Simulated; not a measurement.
# The crystal structure of PN

PN, orthorhombic, space group Pmmn (No. 59), a = 3.379 Å, b = 3.399 Å and c = 3.772 Å. This is the relaxed structure, by PBEsol.

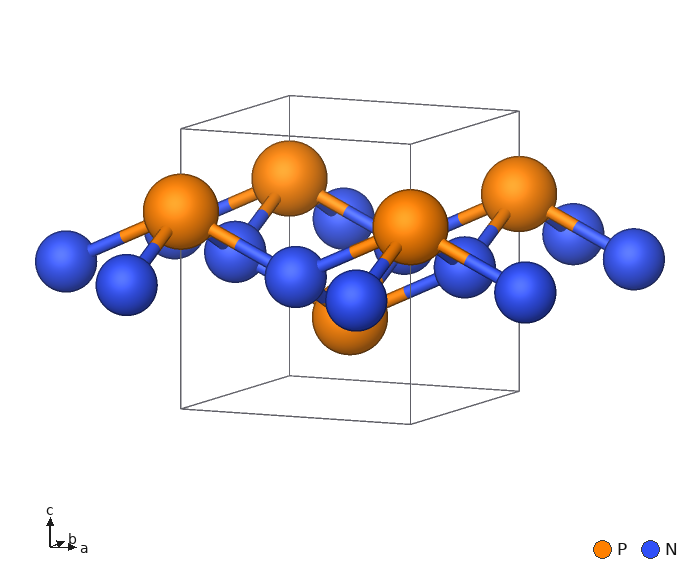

The frame is the conventional cell. Atoms beyond the cell are drawn where they complete the neighbours of those inside.

Around each P lie four N, 1.86 Å away. Each N is bound to four P. The bonds drawn link the atoms into layers; none run from one layer to the next.

The conventional cell holds 2 formula units in 43.3 Å³, which makes a density of 3.45 g/cm³. This arrangement was built for the calculation; it isn't taken from a measured crystal.

Measured cost: 2.4 min on 4 threads of Arm Neoverse V1, shared host (cell relaxation, PBEsol, PN, 4 atoms, k-mesh 10×10×8, cutoff 420 eV).
